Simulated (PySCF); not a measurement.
# F$_{5}$Nb, SMILES `F[Nb](F)(F)(F)F`: electronic structure

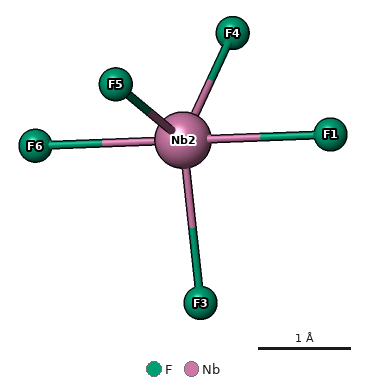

The molecule, with its atoms numbered as below. No frequency check shows the geometry to be a minimum.

Geometry (Å), atoms numbered from 1:

```
F1       1.7853   -0.0002   -0.0014
Nb2     -0.0001   -0.0001   -0.0000
F3      -0.0006   -1.7552   -0.4730
F4      -0.0009    1.2873   -1.2835
F5       0.0021    0.4681    1.7566
F6      -1.7853    0.0003    0.0015
```

## 1. Bonding charge

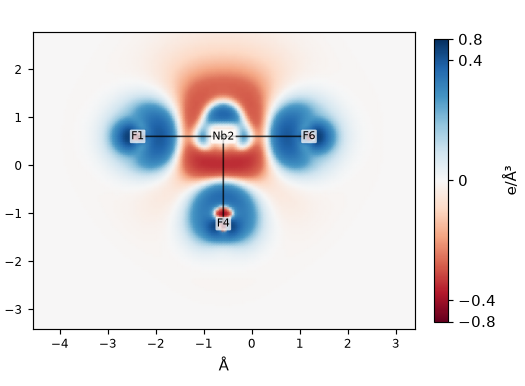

Deformation density (molecule less spherical, spin-averaged free atoms) in the plane of F1, Nb2, F4 and F6; colour scale in e/Å³, logarithmic beyond ±0.1; blue: gain, red: loss.

Level of theory: B3LYP/def2-SVPD (PySCF), at a geometry from GFN2-xTB. Core potentials replace the inner electrons of Nb; spin–orbit coupling isn't included. This is a single-reference result, which may miss multireference character in this system.

How much density has each bond in this plane gained at its critical point, relative to the free atoms?

Answer. Nb2–F4: +0.06 e/Å³ at the bond critical point (bond length 1.82 Å); up to 0.6 Å beside the axis the gain reaches +0.25 e/Å³. Nb2–F6 and F1–Nb2: +0.05 e/Å³ at the bond critical point (bond length 1.78 Å); up to 0.6 Å beside the axis the gain reaches +0.28 e/Å³. In all, 1.5 electrons gather in the regions of gain relative to the promolecule. A small or negative value marks a very polar bond, one between electron-rich atoms, whose free-atom densities already overlap strongly, a long bond to a heavier atom, or a closed-shell contact such as a hydrogen bond.

Where do the Hirshfeld charges lie?

Answer. The highest Hirshfeld charge is on Nb2 (+1.00 e), the lowest on F1 and F6 (−0.21 e).

## 2. Bond critical points

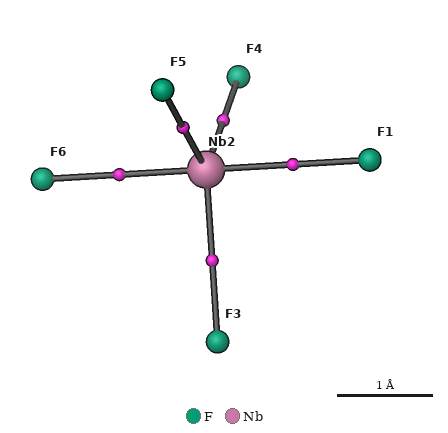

Molecular graph of the electron density (QTAIM): bond paths, bond critical points (magenta), ring points (cyan, if any); weak paths are dashed.

How many critical points of each kind are there, and does the count close?

Answer. 6 nuclei, 5 bond, 0 ring and 0 cage critical points: 6 − 5 + 0 − 0 = 1, as the Poincaré–Hopf relation requires.

What does the calculation give at each kind of bond critical point?

Answer.
```
            bond  length (Å)  ρ (a.u.)  ∇²ρ (a.u.)     ε  H (a.u.)
Nb2–F6 (2 alike)       1.785     0.180       +1.07  0.00    −0.054
Nb2–F3 (3 alike)       1.818     0.168       +0.87  0.05    −0.046
```

What kind of interaction is Nb2–F3?

Answer. Polar or intermediate (positive Laplacian, negative energy density H): ρ = 0.168, ∇²ρ = +0.87, H = −0.046 a.u.

## 3. Local ionisation energy

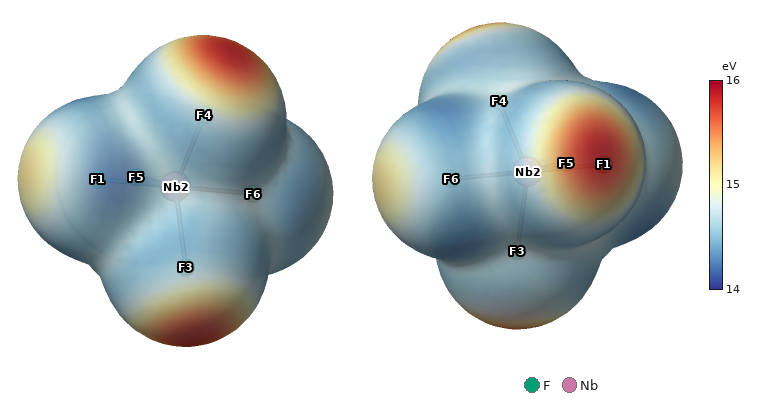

Average local ionisation energy on the surface of electron density 0.001 a.u. (back view left, front view right).

Where are the most loosely bound electrons on this surface?

Answer. The lowest value is 14.3 eV, 1.7 Å from F1, and at like points elsewhere. For comparison, the highest occupied orbital lies at −12.2 eV.

What volume does the surface enclose, and what is the dipole moment?

Answer. About 92 Å³; the dipole moment is 0.0 D.

## 4. In an electric field

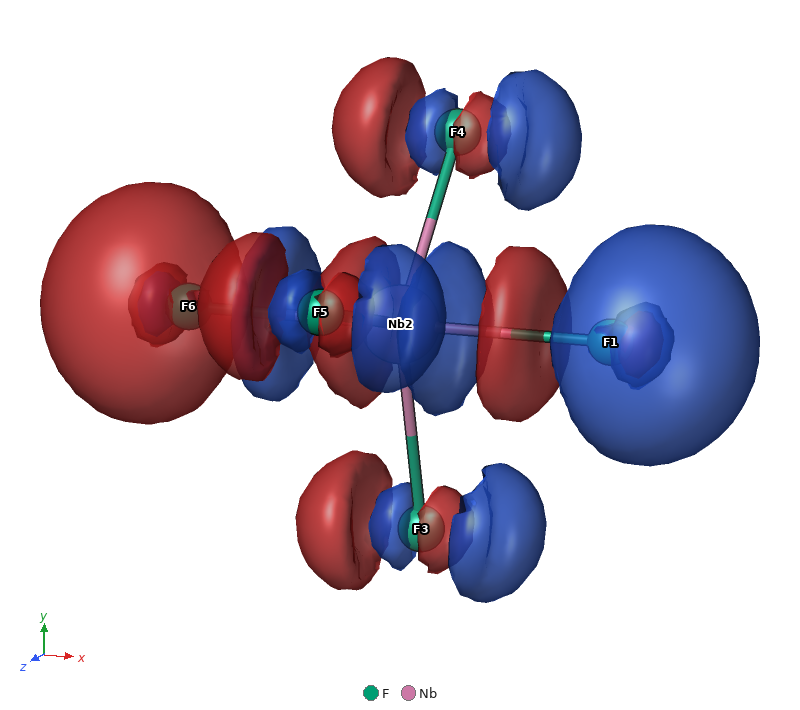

Change of the electron density in a uniform field of 0.21 V/Å, surfaces at ±0.0015 e/Å³ (blue: gain, red: loss).

The field was applied in both directions; the picture shows the one opposite to the script's first.

Along which Cartesian direction does the field point?

Answer. Along −x: electrons gather on the +x side, against the field.

How large is the response?

Answer. The induced dipole is 0.43 D (along the field); α along this axis, from the fields in both directions, is 42 bohr³ (6.2 Å³).

The PySCF runs shown took 5.3 s and 13 s on 1 thread of AMD EPYC 9R45 96-Core Processor (Zen 5), with other jobs on the host.
